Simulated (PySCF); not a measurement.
## C$_{3}$H$_{8}$F$_{2}$Si: one change and its effect

System: C$_{3}$H$_{8}$F$_{2}$Si, SMILES FC(F)CC[SiH3].
Method of run 1: GIAO PBE0/STO-3G NMR shielding, non-relativistic, gas phase (PySCF 2.14.0).

The geometry comes from this level: PBE0-D3(BJ)/def2-SVP. Text and figures count atoms from 1; the logs count them from 0 in places.

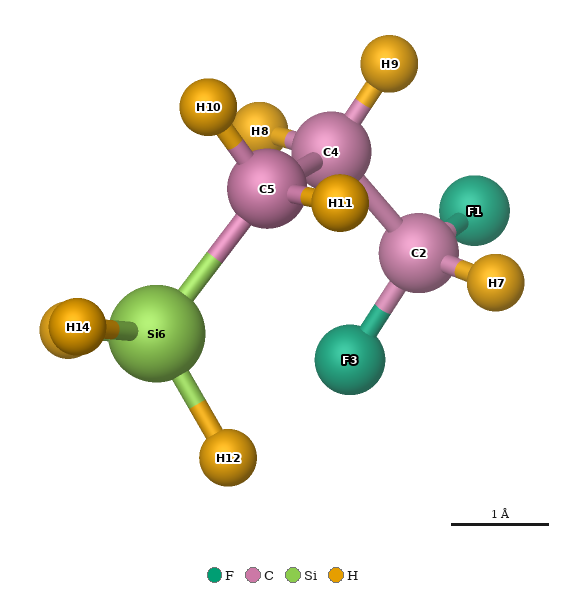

Figure 1. The input geometry (ball-and-stick view, seen at a tilt; atoms are numbered from 1 in the order of the input).

**Input file, run 1**
```
{"job": {"kind": "nmr", "xc": "PBE0", "basis": "STO-3G", "pop": true}, "charge": 0, "multiplicity": 1}
F     -2.782376    -0.610691    -0.674777
C     -1.650848     0.078597    -0.413407
F     -1.034470     0.313885    -1.602325
C     -0.749438    -0.724886     0.484465
C      0.539039    -0.009883     0.879803
Si     1.748304     0.480583    -0.500013
H     -1.935268     1.058141     0.013088
H     -0.535953    -1.668182    -0.045793
H     -1.336663    -0.989927     1.378655
H      1.108755    -0.662578     1.561543
H      0.311479     0.897198     1.468010
H      1.314048     1.700959    -1.239776
H      1.932824    -0.649662    -1.459774
H      3.066542     0.776776     0.144104
```

The first line tells a small driver script what to run in PySCF; the rest is the geometry in Å.

Launched with:
```bash
OMP_NUM_THREADS=1 python <driver script> task.json out
```

Hardware: 1 CPU thread, shared host.

**Output (run 1)**
```
coarse grid: 12016 points
cycle   1  E = -600.1647609371  dE =  3.455e-01  |g| = 5.663e-01  |ddm| = 4.336e+00
cycle   2  E = -600.1859091611  dE = -2.115e-02  |g| = 5.597e-01  |ddm| = 1.476e+00
cycle   3  E = -600.2759221460  dE = -9.001e-02  |g| = 2.376e-02  |ddm| = 6.936e-01
cycle   4  E = -600.2761020530  dE = -1.799e-04  |g| = 9.414e-03  |ddm| = 4.922e-02
cycle   5  E = -600.2761292545  dE = -2.720e-05  |g| = 2.034e-03  |ddm| = 1.573e-02
cycle   6  E = -600.2761306857  dE = -1.431e-06  |g| = 2.780e-04  |ddm| = 3.377e-03
final grid: 111736 points
cycle   7  E = -600.2311729750  dE = -7.087e-06  |g| = 4.118e-03  |ddm| = 1.282e-02
cycle   8  E = -600.2311734585  dE = -4.835e-07  |g| = 3.946e-03  |ddm| = 1.053e-02
cycle   9  E = -600.2311782147  dE = -4.756e-06  |g| = 8.512e-05  |ddm| = 5.181e-03
cycle  10  E = -600.2311782173  dE = -2.598e-09  |g| = 2.768e-05  |ddm| = 1.759e-04
cycle  11  E = -600.2311782175  dE = -2.568e-10  |g| = 6.618e-06  |ddm| = 4.736e-05
converged SCF energy = -600.2311782175

GIAO shielding tensors (ppm)
atom      isotropic    diamagn.    paramagn.     s11        s22        s33       span
  0 F      418.994     452.163     -33.168    371.641    410.942    474.401    102.761
  1 C      148.953     251.617    -102.664    115.325    155.025    176.510     61.185
  2 F      421.234     456.777     -35.542    375.700    414.017    473.986     98.286
  3 C      209.195     244.360     -35.165    200.161    209.192    218.232     18.071
  4 C      227.718     243.821     -16.102    216.597    222.638    243.919     27.323
  5 Si     580.038     868.582    -288.544    557.908    560.889    621.316     63.408
  6 H       29.887      31.003      -1.117     26.138     28.481     35.041      8.902
  7 H       31.637      31.689      -0.052     26.651     29.585     38.674     12.023
  8 H       31.546      30.540       1.006     25.269     29.486     39.885     14.616
  9 H       32.233      30.680       1.553     25.454     29.613     41.634     16.179
 10 H       32.503      31.504       0.999     26.680     29.795     41.034     14.353
 11 H       30.905      31.392      -0.487     26.761     29.485     36.468      9.706
 12 H       30.874      31.364      -0.490     26.978     28.889     36.756      9.778
 13 H       30.891      30.091       0.800     26.798     28.011     37.863     11.065
```

The input of run 2 differs as follows (lines with − go, lines with + come):
```diff
-"basis": "STO-3G"
+"basis": "aug-cc-pVDZ"
```

Predict how the results change.

The total energy of run 2 is 4806.1 kcal/mol lower, which measures the change of settings and not a stability. The HOMO goes from −5.09 to −8.86 eV. The LUMO goes from 8.14 to −0.22 eV. The dipole moment goes from 1.20 to 2.32 D. Of all shieldings, the largest change is that of F3, by −107.4 ppm. Diffuse functions give room to the loosely bound empty orbitals, which lowers the LUMO. The SCF takes 12 iterations against 11. The basis functions go from 42 to 214.

**Output (run 2)**
```
coarse grid: 12016 points
cycle   1  E = -607.8066815882  dE =  4.707e-01  |g| = 6.289e-01  |ddm| = 7.823e+00
cycle   2  E = -607.7500556063  dE =  5.663e-02  |g| = 8.736e-01  |ddm| = 2.102e+00
cycle   3  E = -607.8793585632  dE = -1.293e-01  |g| = 5.442e-02  |ddm| = 1.167e+00
cycle   4  E = -607.8797581572  dE = -3.996e-04  |g| = 2.826e-02  |ddm| = 1.390e-01
cycle   5  E = -607.8799420443  dE = -1.839e-04  |g| = 4.633e-03  |ddm| = 6.212e-02
cycle   6  E = -607.8799472367  dE = -5.192e-06  |g| = 1.220e-03  |ddm| = 1.111e-02
final grid: 111736 points
cycle   7  E = -607.8902436751  dE = -3.121e-05  |g| = 8.213e-03  |ddm| = 1.525e-01
cycle   8  E = -607.8902312266  dE =  1.245e-05  |g| = 1.148e-02  |ddm| = 3.637e-02
cycle   9  E = -607.8902589765  dE = -2.775e-05  |g| = 7.038e-04  |ddm| = 1.854e-02
cycle  10  E = -607.8902590660  dE = -8.949e-08  |g| = 2.221e-04  |ddm| = 1.561e-03
cycle  11  E = -607.8902590744  dE = -8.466e-09  |g| = 4.813e-05  |ddm| = 4.026e-04
cycle  12  E = -607.8902590750  dE = -5.321e-10  |g| = 1.874e-05  |ddm| = 1.411e-04
converged SCF energy = -607.8902590750

GIAO shielding tensors (ppm)
atom      isotropic    diamagn.    paramagn.     s11        s22        s33       span
  0 F      313.439     479.951    -166.512    213.175    344.235    382.907    169.733
  1 C       79.234     222.969    -143.735     57.677     85.723     94.302     36.624
  2 F      313.875     472.163    -158.288    225.010    335.489    381.127    156.117
  3 C      161.689     214.218     -52.529    147.860    161.919    175.289     27.429
  4 C      190.658     207.591     -16.933    182.292    188.512    201.171     18.879
  5 Si     474.122     892.128    -418.005    450.451    454.721    517.196     66.745
  6 H       25.615      31.426      -5.811     23.119     25.156     28.569      5.450
  7 H       29.547      26.660       2.887     26.166     28.741     33.735      7.569
  8 H       29.266      27.457       1.809     24.222     28.767     34.809     10.587
  9 H       30.322      29.310       1.012     25.019     28.794     37.154     12.135
 10 H       30.599      29.239       1.361     26.157     28.809     36.831     10.674
 11 H       27.302      28.625      -1.324     23.810     26.339     31.756      7.947
 12 H       27.383      28.471      -1.087     24.352     25.811     31.987      7.635
 13 H       27.432      27.565      -0.133     24.022     25.182     33.092      9.069
```

**The two runs side by side**

| quantity | run 1 | run 2 |
| --- | --- | --- |
| outcome | converged | converged |
| total energy (hartree) | −600.231178 | −607.890259 |
| HOMO (eV) | −5.09 | −8.86 |
| LUMO (eV) | 8.14 | −0.22 |
| dipole moment (D) | 1.20 | 2.32 |
| shielding of F1 (ppm) | 419.0 | 313.4 |
| shielding of C2 (ppm) | 149.0 | 79.2 |
| shielding of F3 (ppm) | 421.2 | 313.9 |
| shielding of C4 (ppm) | 209.2 | 161.7 |
| shielding of C5 (ppm) | 227.7 | 190.7 |
| shielding of Si6 (ppm) | 580.0 | 474.1 |
| shielding of H7 (ppm) | 29.9 | 25.6 |
| SCF iterations | 11 | 12 |
| basis functions | 42 | 214 |
| wall time (shared host) | 5.5 s | 40 s |

Hardware used for the timed runs behind this: one thread of Arm Neoverse N1. The machines were shared with other jobs.
